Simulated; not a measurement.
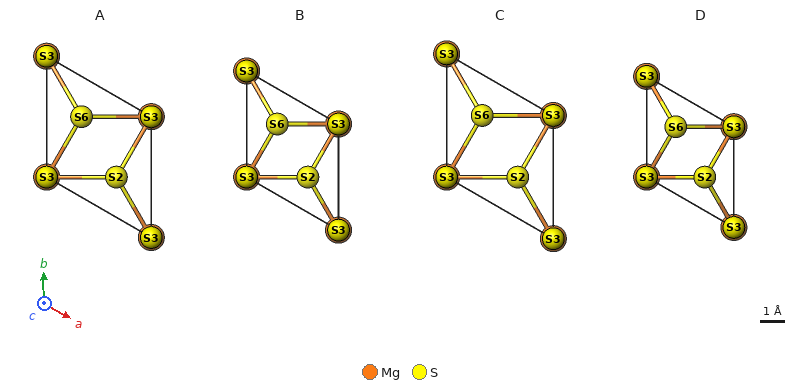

4 geometries from one relaxation of a crystal of MgS5 (a generated structure, set up in P6/mmm), in shuffled order. The picture is a ball-and-stick view of the cell of the calculation, seen along the c axis.

Method: DFT PBE, scalar-relativistic, plane waves, PAW. Set-up: plane-wave cutoff 420 eV; k-point mesh 12 × 12 × 6; occupations gaussian; smearing width 0.1 eV; no spin polarisation; cell and atoms relaxed; force threshold 0.01 eV/Å; at most 80 steps.

Put them in the order of the run, from the start to the converged end.

Answer. D, B, A, C. They are steps 0, 5, 8, 17, at +518 meV per atom, +227 meV per atom, +54.8 meV per atom relative to the last. The energy falls by 518 meV per atom in 15 accepted moves (17 points after the start). The largest force component goes from 0.0011 to 0.0018 eV/Å. Pressure: −0.13 GPa at the start and −0.01 GPa at the end. At 2 points the geometry stayed and the basis and grid were re-selected for the new cell (energy shift of 7.7 meV per atom at most each time). The largest moves relative to the cell, 0.22 Å, are those of S atoms. Mg stays in place. Cell: a = b 4.365 → 5.339 Å (+22.3 %), c 6.371 → 4.930 Å (−22.6 %). Volume +15.8 %. Among the contacts that change: S–S 3.074 → 1.941 Å, Mg–S 3.185 → 2.465 Å, S–S 2.520 → 3.082 Å, Mg–S 2.952 → 3.232 Å. New near contacts form, among them: S–S (3.07 → 1.94 Å). The space group stays P6/mmm (No. 191).

Limits of the set-up: without a dispersion correction the spacing of layers or molecules that only dispersion holds together is unreliable.

Run time: the PBE cell relaxation behind this (6 atoms in its input) took 4.6 min of wall time on one thread of Arm Neoverse V1, with a peak memory of 0.48 GiB. Command: `dft run input.yaml --threads 1 --pin off --max-ram 2560MiB --backend cpu --events-out ev --progress --plain --runs-dir out`. The host was shared, so the time is rough. The program was a development build.
